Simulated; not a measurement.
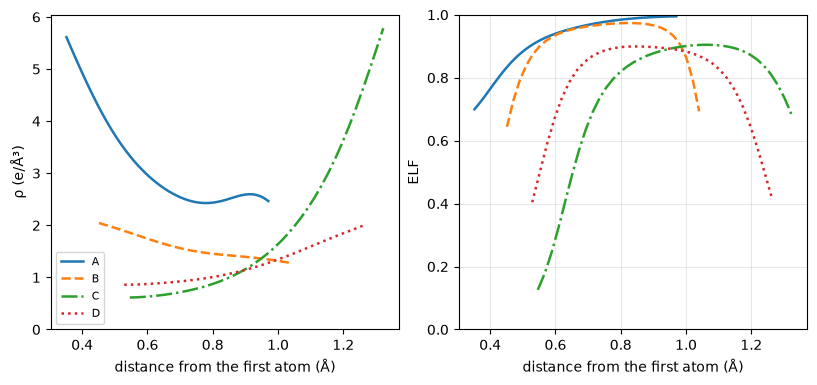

Figure. CH5BCl2O. Total electron density and electron localisation function along straight lines between neighbouring atoms. The curves leave out the atomic cores.

The product side of a reaction path; geometry: PBE0-D4/def2-TZVP.

All numbers below come from RKS PBE0-D4/def2-TZVPP.

```xyz
10

B    -0.3848   -0.1031   -0.2841
O     0.9738    0.6735   -0.8934
Cl   -0.4541   -1.5898   -1.3644
Cl   -1.6957    1.1277   -0.6702
H     1.2825    0.1154   -1.6246
C    -0.1307   -0.3766    1.2408
H     0.6461    1.5044   -1.2725
H     0.7390   -1.0204    1.3962
H    -0.9965   -0.8829    1.6743
H     0.0206    0.5518    1.7979
```

### Which curve belongs to which contact (B–Cl, B–O, C–B and O–H)? The first atom named is at distance zero.

Curve A: O–H (0.97 Å): the density is about 3.9 e/Å³ at the midpoint; the ELF climbs to about 1 towards the hydrogen, as it does in any bond to H: a covalent bond by its length. Curve B: C–B (1.57 Å): ρ at the midpoint is about 1.5 e/Å³; the ELF peaks at about 1 between the atoms (a covalent bond). Curve C: B–O (1.68 Å): the density is about 0.97 e/Å³ at the midpoint; the ELF peaks at about 0.90 between the atoms (a shared but strongly polarised pair). Curve D: B–Cl (1.84 Å): the density is about 1.2 e/Å³ at the midpoint; the ELF peaks at about 0.90 between the atoms, as expected for a shared but strongly polarised pair.

A run of the PBE0-D4/def2-TZVPP calculation behind this (10 atoms in its input) took 8.1 s (wall time) on 4 threads of Intel Xeon at 2.5 GHz. The command was `dft run in.yaml --threads 4 --pin off --events-out ev --progress --plain --max-ram 9574MiB`. The host was shared, so the time is rough. The program was a development build.
